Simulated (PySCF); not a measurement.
**CH10F2OS4Si5: NMR shielding calculation**

- system: CH10F2OS4Si5
- method: GIAO mPW1PW91/6-31G* NMR shielding, non-relativistic, gas phase (PySCF 2.14.0)

The geometry comes from this level: GFN2-xTB. Figures and captions count atoms from 1; the log counts them from 0 in places.

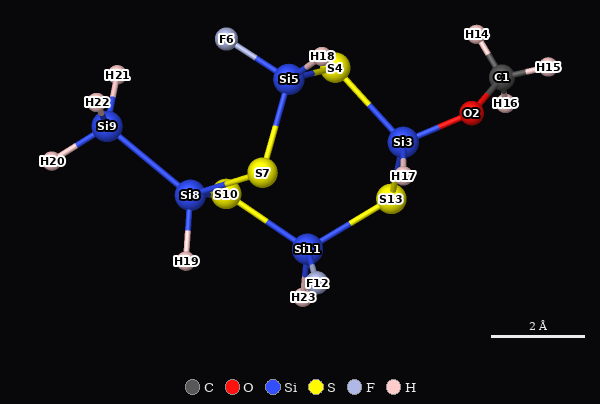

**Figure 1.** The structure (ball-and-stick view, seen at a tilt; atoms are numbered from 1 in the order of the input). Bond lengths as drawn: C–H 1.09 Å, C–O 1.40 Å, F–Si 1.61 Å, H–Si 1.44 to 1.47 Å, O–Si 1.60 Å, Si–Si 2.33 Å and S–Si 2.12 to 2.20 Å.

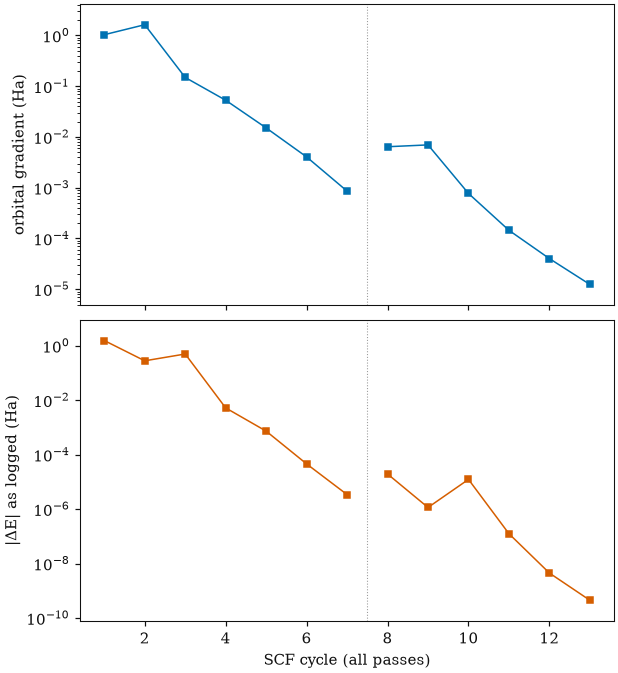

**Figure 2.** Convergence of the self-consistent field: orbital gradient and size of the energy change against the SCF cycle. The dotted line marks the change from a coarse to the final integration grid. The first 7 cycles use a coarse grid, the final grid takes over at cycle 8, and the field converges after 13 cycles in all.

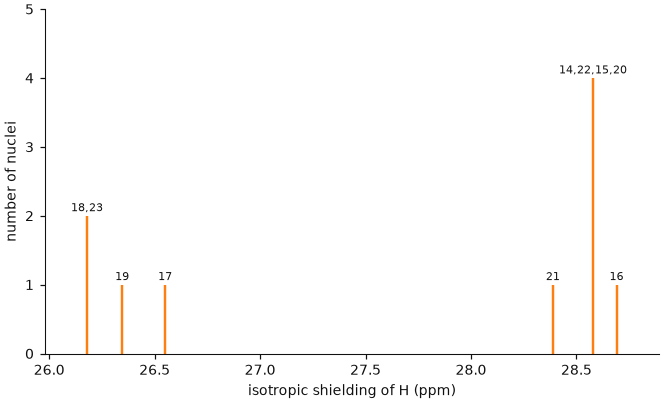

**Figure 3.** Isotropic shieldings of the hydrogen nuclei in this fixed geometry, labelled by atom number; shielding grows to the right, so chemical shift grows to the left. The least shielded is H18 (26.2 ppm), the most shielded H16 (28.7 ppm).

These pictures come from the run below.

Input
```
{"job": {"xc": "mPW1PW91", "basis": "6-31G*", "kind": "nmr", "pop": false}, "charge": 0, "multiplicity": 1}
C     -4.467459     0.830937     0.647516
O     -3.452416     1.075846    -0.288633
Si    -2.015182     0.384749    -0.452192
S     -0.806816     0.817406     1.304793
Si     0.785782     1.961336     0.497136
F      1.911104     1.953827     1.644404
S      1.653715     1.149813    -1.274952
Si     2.657602    -0.678044    -0.637841
Si     4.185714    -0.388640     1.093418
S      1.226397    -2.163929     0.130192
Si    -0.325457    -2.397682    -1.294142
F      0.043820    -1.548272    -2.609686
S     -2.256322    -1.735243    -0.634963
H     -4.104706     1.021083     1.658996
H     -5.292824     1.503894     0.418792
H     -4.803735    -0.204326     0.575808
H     -1.524560     1.038172    -1.638072
H      0.463656     3.336370     0.215541
H      2.989246    -1.168110    -1.970199
H      5.230891    -1.404722     0.943941
H      3.560888    -0.520704     2.408145
H      4.809600     0.931044     0.974570
H     -0.473689    -3.767821    -1.702492
```

The first line tells a small driver script what to run in PySCF; the rest is the geometry in Å.

Launched with:
```bash
OMP_NUM_THREADS=1 python <driver script> task.json out
```

What the program printed
```
coarse grid: 25160 points
cycle   1  E = -3359.4710600723  dE =  1.560e+00  |g| = 1.037e+00  |ddm| = 4.800e+00
cycle   2  E = -3359.1902571861  dE =  2.808e-01  |g| = 1.631e+00  |ddm| = 2.629e+00
cycle   3  E = -3359.6891830740  dE = -4.989e-01  |g| = 1.490e-01  |ddm| = 1.681e+00
cycle   4  E = -3359.6944062332  dE = -5.223e-03  |g| = 5.302e-02  |ddm| = 2.597e-01
cycle   5  E = -3359.6951388060  dE = -7.326e-04  |g| = 1.510e-02  |ddm| = 7.840e-02
cycle   6  E = -3359.6951845426  dE = -4.574e-05  |g| = 4.049e-03  |ddm| = 1.953e-02
cycle   7  E = -3359.6951879579  dE = -3.415e-06  |g| = 8.585e-04  |ddm| = 5.260e-03
final grid: 205960 points
cycle   8  E = -3359.5218507987  dE = -1.952e-05  |g| = 6.429e-03  |ddm| = 3.161e-02
cycle   9  E = -3359.5218496493  dE =  1.149e-06  |g| = 6.985e-03  |ddm| = 1.547e-02
cycle  10  E = -3359.5218619956  dE = -1.235e-05  |g| = 7.725e-04  |ddm| = 7.647e-03
cycle  11  E = -3359.5218621204  dE = -1.248e-07  |g| = 1.450e-04  |ddm| = 9.080e-04
cycle  12  E = -3359.5218621249  dE = -4.477e-09  |g| = 4.018e-05  |ddm| = 2.268e-04
cycle  13  E = -3359.5218621253  dE = -4.475e-10  |g| = 1.243e-05  |ddm| = 7.552e-05
converged SCF energy = -3359.5218621253

GIAO shielding tensors (ppm)
atom      isotropic    diamagn.    paramagn.     s11        s22        s33       span
  0 C      146.588     243.452     -96.864    122.786    125.039    191.938     69.152
  1 O      285.949     390.173    -104.225    188.738    325.582    343.526    154.788
  2 Si     398.720     882.860    -484.141    363.353    392.425    440.382     77.029
  3 S      643.979    1064.361    -420.382    587.039    613.681    731.219    144.180
  4 Si     378.203     881.725    -503.522    342.275    377.328    415.006     72.731
  5 F      341.592     467.175    -125.583    283.787    358.939    382.050     98.263
  6 S      638.090    1063.745    -425.655    591.425    596.931    725.915    134.490
  7 Si     395.655     882.871    -487.217    328.530    407.343    451.091    122.562
  8 Si     478.783     881.266    -402.483    463.014    481.708    491.626     28.612
  9 S      698.895    1063.238    -364.343    583.841    728.177    784.665    200.824
 10 Si     377.474     880.939    -503.465    340.133    382.173    410.116     69.983
 11 F      326.006     471.469    -145.463    279.249    343.096    355.672     76.422
 12 S      667.827    1061.635    -393.808    597.002    677.183    729.295    132.293
 13 H       28.559      29.056      -0.497     23.450     27.441     34.787     11.337
 14 H       28.588      27.455       1.134     23.932     26.055     35.778     11.846
 15 H       28.690      28.177       0.514     23.272     27.584     35.215     11.942
 16 H       26.550      34.881      -8.331     22.962     26.941     29.747      6.785
 17 H       26.162      30.865      -4.703     21.511     23.721     33.253     11.742
 18 H       26.346      31.029      -4.683     22.741     24.241     32.057      9.317
 19 H       28.596      27.851       0.744     24.610     26.148     35.028     10.418
 20 H       28.389      30.657      -2.268     25.052     28.089     32.025      6.973
 21 H       28.572      28.887      -0.315     24.622     27.397     33.697      9.075
 22 H       26.198      28.218      -2.021     21.562     23.397     33.634     12.072
```

Results in brief

| quantity | value |
| --- | --- |
| outcome | converged |
| total energy | −3359.521862 hartree |
| HOMO | −7.44 eV |
| LUMO | −1.21 eV |
| dipole moment | 0.34 D |
| isotropic shielding, C | 146.6 ppm |
| isotropic shielding, O | 285.9 ppm |
| isotropic shielding, Si | 377.5 to 478.8 ppm |
| isotropic shielding, S | 638.1 to 698.9 ppm |
| isotropic shielding, F | 326.0 to 341.6 ppm |
| hardware | 1 CPU thread, shared host |
| wall time | 2.3 min |
| peak memory | 1.5 GiB |

Hardware: one thread of Intel Xeon Platinum 8488C. The machine was shared with other jobs.
